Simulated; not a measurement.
Single-point calculation, with input and output: Zn

Zn (slab, 3 atoms in the cell), computed with DFT, PBE, all-electron datasets made for the crystal.

The run did not end well. Figures and captions count atoms from 1; the log counts them from 0 in places.

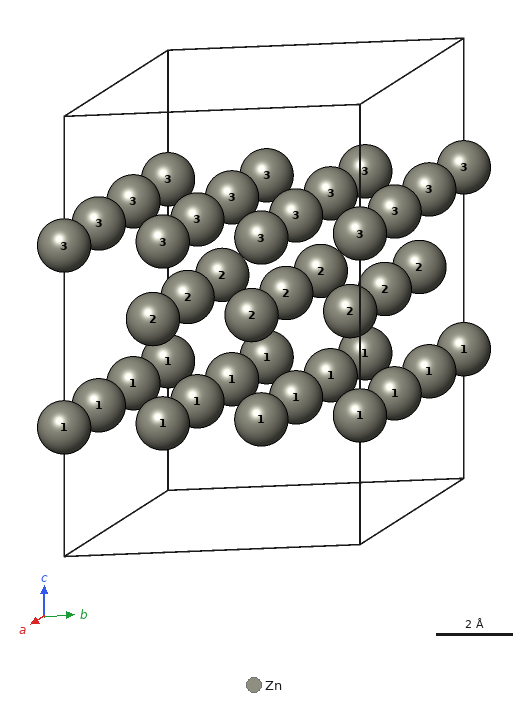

**Figure 1.** The input geometry (spheres-only view of the 3 × 3 repeat of the cell, with the vacuum cut short, seen slightly off an axis; atoms are numbered from 1 in the order of the input).

Input
```yaml
crystal:
  lattice:
    - [2.6356265346, 0.0, 0.0]
    - [-1.3178132673, 2.2825195338, 0.0]
    - [0.0, 0.0, 21.0925]
  atoms:
    - { symbol: Zn, position: [0.0, 0.0, 0.3831600234] }
    - { symbol: Zn, position: [0.3333333333, 0.6666666667, 0.4999999894] }
    - { symbol: Zn, position: [0.0, 0.0, 0.6168399872] }
kpoints:
  mp_grid: { grid: [8, 8, 1] }
scf:
  occupations: { method: tetrahedron_uncorrected }
  lower_state_search: full
hamiltonian:
  xc: pbe
  pseudopotentials: { kind: all_electron, datasets: crystal }
output:
  forces: true
  stress: true
  eigenvalues: true
efield:
  axis: 3
  amplitude: 0
  dipole_correction: true
```

Launched with:
```bash
dft run input.yaml --threads 1 --pin off --max-ram 3584MiB --backend cpu --events-out ev --progress --plain --runs-dir out
```

Log
```
hamiltonian.pseudopotentials.datasets: crystal makes datasets for this crystal and solves the spheres of its atoms anew in each pass: cutoff 280.0 eV, the density's 1120.0 eV; recipe e08811a61d35.33, for an error of 0.50 meV an atom under PBE, 1.5 meV for the cell; an energy difference from a run of another recipe may be off by several times the error for the cell, under r2SCAN by more, where some 0.1 meV an atom stays at smaller errors; Zn in spheres of 1.318 Å, 12 of its electrons in bands, 8 on its site; only band paths and densities of states list, in semicore columns, the levels of the semicore shells that are solved separately: 3s of Zn, 3p of Zn
band count auto-derived: 23 (N_el = 36.0; filled up to band 18; 22 by the electrons, moments and atoms)
the run goes by scf.lower_state_search full: where its kind and settings allow, a search for a lower-energy state can add stability tests and further SCF calculations, which can take many times as long as the SCF (see the manual's entry of the key); standard usually adds fewer, off none
Engine: dft, x86_64-unknown-linux-gnu
Pseudopotentials: kind: all_electron
Pseudopotential: Zn, paw, valence charge 20, recommended cutoff 280 eV (normal), crystal/all_electron/pbe/scalar/gaussian/Zn, Koelling and Harmon's equation, gaussian nucleus
Functional definition: PBE
  parameter kappa = 0.804
  parameter beta = 0.06672455060314922
  exchange = pbe_x(kappa = kappa, mu = beta*pi^2/3)
  correlation = pbe_c(beta = beta)
davidson cushion auto → on  (no smearing: the cushion is to keep the highest requested band from converging to the state above it; pin scf.eigensolver.cushion to override)
Crystal: 3 atoms, lattice volume = 126.890 Å³
Basis set: ecut = 280 eV, 1401 PW (Γ), exchange–correlation on 30×30×240 points (8 copies of the dense FFT grid, shifted against one another)
Bands: 23, of which v1, the nominal top of the filled ones, is band 18 counted from 1 (17 counted from 0)
Symmetry: 6 space group operations
k-points: 10 of 64 (time reversal used)
Non-local potential: Zn, projectors of the file, l = 0: 1, l = 1: 1, l = 2: 2
PAW form: soft (Blöchl's): semilocal exchange-correlation on the pseudo side does not see the compensation charge
PAW one-centre angular grid: Zn, 590 points (default); XC on its mesh's 1911 points in the sphere
Initial density: superposition of atomic densities (neutral atoms: chi_scale 0, normalization atom)
Initial wavefunctions: pseudopotential atomic-orbital guess
Functional: x = pbe(κ = 0.804, μ = 0.2195149727645171), c = pbe(β = 0.06672455060314922)
iter 1 solved again at ethr=2.49e-3 eV; its pass at ethr=1.00e-1 eV (dr2=8.98e-1 eV) is discarded
SCF iter   1: F=—  HF=-146618.834576 eV  |F-HF|=—  |Δ(HF+E_count)|=         —  Δρ=2.45e-2  dr2=8.30e-1  ethr=2.49e-3  p=-0.000 e·Å  D=-6.03e-12 V/Å  ΔV_dip=0.00 eV  dr2_dipole=2.89e-10  V_vac-E_F(+/−)=4.45/4.45 eV  ⟨swp⟩=3.9  Hψ=1362  notcnv=0
efield: sawtooth ramp at fractional position 0.9500 (placed from the atoms, in the widest stretch of the axis that holds none; the zero of the levels goes with the place), width 0.1000; the density the first Hamiltonian is built on has a dipole p = -0.000 e·Å; the dipole correction subtracts the counter field D = -6.03e-12 V/Å, which shifts the + side's vacuum level by +0.00 eV against the − side's; the planar-averaged density in the ramp window peaks in size at 4.8e-7 e/Å³
preconditioner: auto → none  [metal: no gap  n_scr=14 (ndim 8)  ℏωp=19.8 eV  f_vac=0.588  sad-step TF]
SCF iter   2: F=—  HF=-146618.691648 eV  |F-HF|=—  |Δ(HF+E_count)|=   1.43e-1  Δρ=9.83e-3  dr2=1.87e-1  ethr=2.30e-3  p=0.000 e·Å  D=8.53e-8 V/Å  ΔV_dip=-0.00 eV  dr2_dipole=1.05e-8  V_vac-E_F(+/−)=4.57/4.57 eV  ⟨swp⟩=2.7  Hψ=525  notcnv=0  κ⁻¹=1.0e0(r=1)
SCF iter   3: F=—  HF=-146618.724722 eV  |F-HF|=—  |Δ(HF+E_count)|=   3.31e-2  Δρ=9.28e-3  dr2=4.64e-1  ethr=5.19e-4  p=0.000 e·Å  D=1.08e-4 V/Å  ΔV_dip=-0.00 eV  dr2_dipole=3.98e-6  V_vac-E_F(+/−)=3.62/3.63 eV  ⟨swp⟩=3.5  Hψ=628  notcnv=0  κ⁻¹=6.8e-1(r=2)
SCF iter   4: F=—  HF=-146618.675184 eV  |F-HF|=—  |Δ(HF+E_count)|=   4.95e-2  Δρ=5.05e-3  dr2=1.50e-1  ethr=5.19e-4  p=-0.000 e·Å  D=-6.57e-4 V/Å  ΔV_dip=0.01 eV  dr2_dipole=8.95e-5  V_vac-E_F(+/−)=4.46/4.45 eV  ⟨swp⟩=3.6  Hψ=641  notcnv=0  κ⁻¹=6.7e-2(r=3)
iter 5 solved again at ethr=3.34e-5 eV; its pass at ethr=4.15e-4 eV (dr2=1.20e-2 eV) is discarded
SCF iter   5: F=—  HF=-146618.654076 eV  |F-HF|=—  |Δ(HF+E_count)|=   2.11e-2  Δρ=1.12e-3  dr2=1.21e-2  ethr=3.34e-5  p=0.003 e·Å  D=4.47e-3 V/Å  ΔV_dip=-0.09 eV  dr2_dipole=4.72e-3  V_vac-E_F(+/−)=4.13/4.23 eV  ⟨swp⟩=2.3  Hψ=1043  notcnv=0  defer=1  κ⁻¹=6.7e-2(r=3)
SCF iter   6: F=—  HF=-146618.736285 eV  |F-HF|=—  |Δ(HF+E_count)|=   8.22e-2  Δρ=5.06e-3  dr2=1.37e0  ethr=3.34e-5  p=-0.037 e·Å  D=-5.35e-2 V/Å  ΔV_dip=1.13 eV  dr2_dipole=6.11e-1  V_vac-E_F(+/−)=4.69/3.56 eV  ⟨swp⟩=3.9  Hψ=633  notcnv=0  defer=1  κ⁻¹=5.5e-2(r=4)
SCF iter   7: F=—  HF=-146618.654620 eV  |F-HF|=—  |Δ(HF+E_count)|=   8.17e-2  Δρ=5.63e-4  dr2=3.35e-4  ethr=3.34e-5  p=0.000 e·Å  D=5.00e-4 V/Å  ΔV_dip=-0.01 eV  dr2_dipole=1.01e-5  V_vac-E_F(+/−)=4.15/4.16 eV  ⟨swp⟩=3.9  Hψ=583  notcnv=0  κ⁻¹=1.9e-4(r=5)
SCF iter   8: F=—  HF=-146618.655244 eV  |F-HF|=—  |Δ(HF+E_count)|=   6.24e-4  Δρ=3.68e-4  dr2=1.76e-4  ethr=9.31e-7  p=-0.000 e·Å  D=-4.60e-5 V/Å  ΔV_dip=0.00 eV  dr2_dipole=5.46e-7  V_vac-E_F(+/−)=4.15/4.15 eV  ⟨swp⟩=3.7  Hψ=826  notcnv=0  κ⁻¹=9.2e-5(r=6)
SCF iter   9: F=—  HF=-146618.655585 eV  |F-HF|=—  |Δ(HF+E_count)|=   3.41e-4  Δρ=1.05e-4  dr2=1.88e-5  ethr=4.89e-7  p=0.000 e·Å  D=4.46e-5 V/Å  ΔV_dip=-0.00 eV  dr2_dipole=4.55e-6  V_vac-E_F(+/−)=4.14/4.14 eV  ⟨swp⟩=3.2  Hψ=678  notcnv=0  κ⁻¹=9.2e-5(r=6)
SCF iter  10: F=—  HF=-146618.655600 eV  |F-HF|=—  |Δ(HF+E_count)|=   1.50e-5  Δρ=6.21e-5  dr2=2.91e-6  ethr=5.22e-8  p=0.000 e·Å  D=7.74e-6 V/Å  ΔV_dip=-0.00 eV  dr2_dipole=8.51e-8  V_vac-E_F(+/−)=4.15/4.15 eV  ⟨swp⟩=3.0  Hψ=570  notcnv=0  κ⁻¹=1.2e-6(r=7)
SCF iter  11: F=—  HF=-146618.655604 eV  |F-HF|=—  |Δ(HF+E_count)|=   3.79e-6  Δρ=2.45e-5  dr2=1.58e-6  ethr=8.10e-9  p=-0.000 e·Å  D=-7.45e-5 V/Å  ΔV_dip=0.00 eV  dr2_dipole=4.87e-8  V_vac-E_F(+/−)=4.15/4.15 eV  ⟨swp⟩=3.3  Hψ=615  notcnv=0  κ⁻¹=9.6e-7(r=8)
SCF iter  12: F=—  HF=-146618.655604 eV  |F-HF|=—  |Δ(HF+E_count)|=   2.10e-7  Δρ=4.09e-6  dr2=4.32e-8  ethr=4.40e-9  p=0.000 e·Å  D=3.04e-5 V/Å  ΔV_dip=-0.00 eV  dr2_dipole=1.08e-8  V_vac-E_F(+/−)=4.15/4.15 eV  ⟨swp⟩=3.0  Hψ=591  notcnv=0  κ⁻¹=8.6e-8(r=8)
SCF iter  13: F=—  HF=-146618.655610 eV  |F-HF|=—  |Δ(HF+E_count)|=   5.85e-6  Δρ=4.55e-6  dr2=4.57e-9  ethr=1.20e-10  p=0.000 e·Å  D=5.57e-7 V/Å  ΔV_dip=-0.00 eV  dr2_dipole=3.63e-10  V_vac-E_F(+/−)=4.15/4.15 eV  ⟨swp⟩=3.5  Hψ=741  notcnv=0  κ⁻¹=8.6e-8(r=8)
SCF iter  14: F=—  HF=-146618.655610 eV  |F-HF|=—  |Δ(HF+E_count)|=   1.71e-8  Δρ=2.29e-6  dr2=9.74e-10  ethr=1.27e-11  p=0.000 e·Å  D=1.04e-6 V/Å  ΔV_dip=-0.00 eV  dr2_dipole=4.06e-11  V_vac-E_F(+/−)=4.15/4.15 eV  ⟨swp⟩=3.3  Hψ=597  notcnv=0  κ⁻¹=8.8e-10(r=8)
SCF iter  15: F=-146618.655610 eV  HF=-146618.655610 eV  |F-HF|=6.11e-10  |Δ(HF+E_count)|=   5.97e-9  Δρ=9.05e-7  dr2=3.63e-10  ethr=2.70e-12  p=-0.000 e·Å  D=-6.38e-7 V/Å  ΔV_dip=0.00 eV  dr2_dipole=3.78e-11  V_vac-E_F(+/−)=4.15/4.15 eV  ⟨swp⟩=3.4  Hψ=741  notcnv=0
SCF 1 converged in 15 iterations: F = -146618.655608 eV  dr2 = 3.63e-10
  greatest PAW one-centre occupation: 0.979 electrons in one spin orbital (limit 2), on the Zn atom at site 0 (counted from 0), in its partial waves of l = 2
Symmetry: 1 space group operations
k-points: 34 of 64 (time reversal used)
Initial density: read from a saved state, or passed on in memory by an earlier SCF of this step, an earlier step, the calling program or the single point that the run made first
iter 1 solved again at ethr=3.04e-12 eV; its pass at ethr=1.00e-1 eV (dr2=7.28e-4 eV) is discarded
SCF iter   1: F=—  HF=-146618.655609 eV  |F-HF|=—  |Δ(HF+E_count)|=         —  Δρ=2.55e-6  dr2=1.13e-9  ethr=3.04e-12  p=-0.000 e·Å  D=-6.38e-7 V/Å  ΔV_dip=0.00 eV  dr2_dipole=3.77e-11  V_vac-E_F(+/−)=4.15/4.15 eV  ⟨swp⟩=6.6  Hψ=11858  notcnv=0
efield: sawtooth ramp at fractional position 0.9500 (kept from the solve that this one continues, or follows in the run), width 0.1000; the density the first Hamiltonian is built on has a dipole p = -0.000 e·Å; the dipole correction subtracts the counter field D = -6.38e-7 V/Å, which shifts the + side's vacuum level by +0.00 eV against the − side's; the planar-averaged density in the ramp window peaks in size at 5.7e-7 e/Å³
preconditioner: auto → none  [metal: no gap  n_scr=14 (ndim 8)  ℏωp=19.8 eV  f_vac=0.592]
SCF iter   2: F=-146618.655609 eV  HF=-146618.655609 eV  |F-HF|=1.27e-8  |Δ(HF+E_count)|=   5.88e-9  Δρ=1.37e-6  dr2=1.02e-8  ethr=3.04e-12  p=0.000 e·Å  D=4.54e-6 V/Å  ΔV_dip=-0.00 eV  dr2_dipole=4.50e-9  V_vac-E_F(+/−)=4.15/4.15 eV  ⟨swp⟩=3.9  Hψ=2367  notcnv=0  defer=24
SCF 2 converged in 2 iterations: F = -146618.655607 eV  dr2 = 1.02e-8
  greatest PAW one-centre occupation: 0.979 electrons in one spin orbital (limit 2), on the Zn atom at site 2 (counted from 0), in its partial waves of l = 2
Step cancelled. What follows is not a result of the run: it is the report of the last solve that finished, which converged after 2 SCF iterations.
Free energy (F): -146618.655607 eV
Harris-Foulkes:  -146618.655607 eV  (|F-HF|=1.27e-8)
Internal energy: -146618.655607 eV  (E = F + TS)
E sigma→0 (E₀):  -146618.655607 eV
Past the cutoff: the bands carry plane waves up to 1.75 times it, of which those up to 1.5 times it add -0.000245 eV an atom, each by itself; the spheres take 0.000250 eV an atom off the energy for waves past 1.75 times it
By the cutoff:   a pressure is off by up to 0.005 GPa (1.2 times the spheres' own share and the shells' term, over an atom's volume, and 0.004 GPa: a bound that held against runs at twice the plane waves)
Past the cutoffs: a stress includes 0.0008 GPa for waves and charges beyond them, in addition to the slope of what the spheres take
In the spheres:  the bands' charges fall short by 2.6e-6 e at most (sound up to 1e-3), those of shells solved beside the bands by 3.5e-9 e (sound up to 5e-4)
Fermi energy:    2.261754 eV
Dipole field:    D = -0.000109 V/Å  (p = -0.000076 e·Å, saw-weighted, corrected)
Work function:   Φ+ = 4.1481 eV   Φ− = 4.1458 eV
Levels:          The Fermi level and band energies are counted from a zero that moves with the ramp; work functions are not
--- Per-component energies (eV) ---
  E_band       = -158.466897
  E_kinetic    = 201.489334
  E_local      = -91613.281130  (includes V_loc(G=0)·N_el)
  E_nonlocal   = -569.271746
  E_hartree    = 45601.758393
  E_xc         = -91.759524
  E_vxc        = -114.610170  (∫ρ·V_xc dr)
  E_paw        = -155675.478244  (= ΣΔE_a)
  E_vpaw       = -22363.785474  (= ΣTr[D̂ρ^β])
  E_efield     = 0.000000  (sawtooth field / dipole correction)
  E_vefield    = 0.000000  (∫n·V_field dr)
  E_ewald      = 32430.411918
  E_smearing   = -0.000000  (= −TS)
  E_closure    = 23097.475391  (closes the sum)
  Σ components = -146618.655607   (vs F -146618.655607, Δ=0.00e0)
  The terms above E_closure are by the made datasets' own strengths, without shells solved beside the bands.
End of that report.
Error: SIGTERM received: cancelled by the caller after 7 completed passes of a stability check
```

Outcome

| quantity | value |
| --- | --- |
| outcome | stopped at the time limit |
| hardware | 1 thread of Intel Xeon (Sapphire Rapids), 64 GiB of memory available, shared host |
| wall time | 2.1 min |
| peak memory | 0.63 GiB |

Diagnosis

Settings chosen away from the usual ones: kpoints.mp_grid.grid = [8, 8, 1], scf.lower_state_search = "full", scf.occupations.width = null, scf.occupations.method = "tetrahedron_uncorrected". The run was cut off by its time limit, so the output is incomplete. Warnings of the run: cancelled by the caller after 7 completed passes of a stability check.
